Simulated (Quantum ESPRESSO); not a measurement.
# The band structure of blue phosphorene, 1 layer

Blue phosphorene, 1 layer, a = 3.280 Å in the plane. The plot shows bands taken from a PBE calculation by Quantum ESPRESSO. Dots are the computed points. Zero is the top of the valence band.

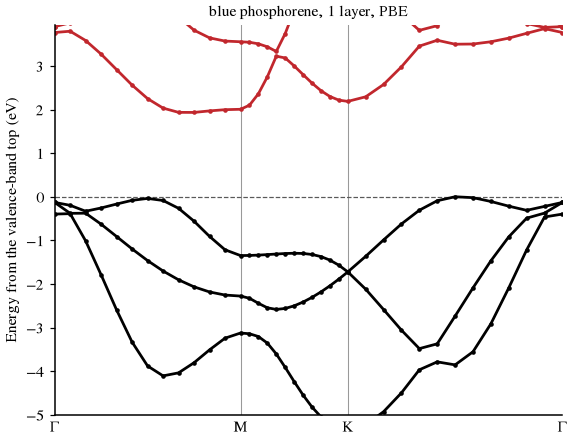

Along this path the valence-band top lies between K and Γ (about 50 % of the way from K) and the conduction-band bottom between M and Γ (about 25 % of the way from M). That makes an indirect gap of 1.93 eV. Vertical transitions start at 2.12 eV, between M and Γ (about 42 % of the way from M). Gaps from PBE tend to fall short of measured ones, often by a third or more.

Wall times in the study that this comes from, which may hold more runs than are used here (Quantum ESPRESSO's pw.x, PBE, P, 2 atoms, cutoff 40 Ry), all on 4 MPI ranks of Arm Neoverse V1, shared host:

| run | k-mesh | wall time |
| --- | --- | --- |
| SCF | 12×12×1 | 4.8 s |
| bands at fixed density | – | 11 s |

Each time is that of one step. Some steps read the files of earlier runs, which need not all be listed here.

[This study's Quantum ESPRESSO runs used version 7.5.]
